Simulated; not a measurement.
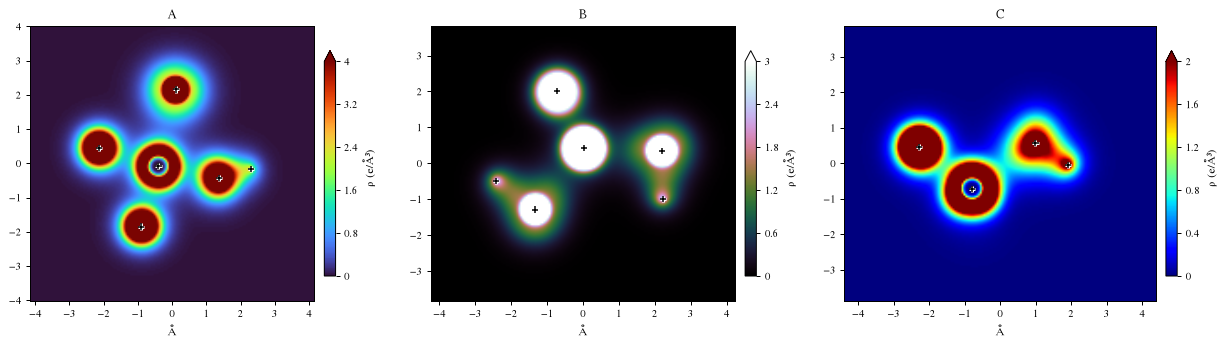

The electron density of 3 systems, each on a plane through atoms (crosses mark nuclei in the plane).

All numbers below come from isolated molecule in a Gaussian basis; Kohn-Sham density functional theory, functional PBE0.

System 1: CH$_{3}$F$_{3}$Zr, the plane of atoms Zr5, C1 and H7. Geometry: PBE0-D4/def2-SVP; core potentials replace the inner electrons of Zr.

```yaml
atoms:
  - { symbol: C, position_ang: [-1.0163, -0.0824, 0.6444] }
  - { symbol: F, position_ang: [2.2211, -0.5981, 0.4971] }
  - { symbol: F, position_ang: [0.5688, -0.5055, -2.1979] }
  - { symbol: F, position_ang: [1.0663, 2.1513, -0.5561] }
  - { symbol: Zr, position_ang: [0.8405, 0.2657, -0.4824] }
  - { symbol: H, position_ang: [-0.9480, 0.3372, 1.6641] }
  - { symbol: H, position_ang: [-1.2287, -1.1625, 0.7378] }
  - { symbol: H, position_ang: [-1.8805, 0.3891, 0.1430] }
```

System 2: FGaH$_{2}$S$_{2}$ (SMILES [F][Ga]([SH])[SH]), the molecular plane. Geometry: PBE0-D4/def2-SVP.

```xyz
6

F     0.8977   -1.7448   -2.3581
Ga    0.4502   -0.7426   -0.9948
S     1.5159    1.1497   -0.7611
S    -1.1277   -1.5210    0.3052
H     0.8220    1.4744    0.3532
H    -1.2573   -2.6388   -0.4452
```

System 3: ClF$_{4}$HMoO (SMILES [OH][Mo]([F])([F])([F])([F])[Cl]), the plane of atoms Cl1, Mo6 and F5. Geometry: PBE0-D4/def2-SVP; core potentials replace the inner electrons of Mo.

```yaml
atoms:
  - { symbol: Cl, position_ang: [-0.7543, -0.8929, -1.3178] }
  - { symbol: F, position_ang: [1.1498, 0.8260, 0.2508] }
  - { symbol: F, position_ang: [0.2220, 0.2523, 2.5273] }
  - { symbol: F, position_ang: [-1.5086, -1.3121, 1.5629] }
  - { symbol: F, position_ang: [0.9032, -1.6297, 0.8415] }
  - { symbol: Mo, position_ang: [-0.2485, -0.2111, 0.8188] }
  - { symbol: O, position_ang: [-1.4346, 1.1326, 0.6063] }
  - { symbol: H, position_ang: [-2.0882, 1.6345, 0.1040] }
```

> Match each panel to its system.

Panel A is system 3, ClF$_{4}$HMoO: the plane holds Cl, F, Mo, O and H. Mo–O (1.80 Å): ρ at the midpoint is about 1.3 e/Å³. Panel B is system 2, FGaH$_{2}$S$_{2}$: the plane holds F, Ga, S and H. Ga–F (1.75 Å): ρ at the midpoint is about 0.91 e/Å³. Panel C is system 1, CH$_{3}$F$_{3}$Zr: the plane holds C, F, Zr and H. Zr–F (1.90 Å): ρ is about 0.97 e/Å³ halfway.

Run times: 3 timed runs behind this (inputs of 6 to 8 atoms) took 6.6 to 9.6 s of wall time each, on 2 threads of Arm Neoverse V1 or Arm Neoverse V2. Launch command: `dft run input.yaml --threads 2 --pin off --max-ram 5220MiB --events-out events.jsonl --progress --plain --runs-dir runs`. The hosts were shared with other jobs. The program was a development build.
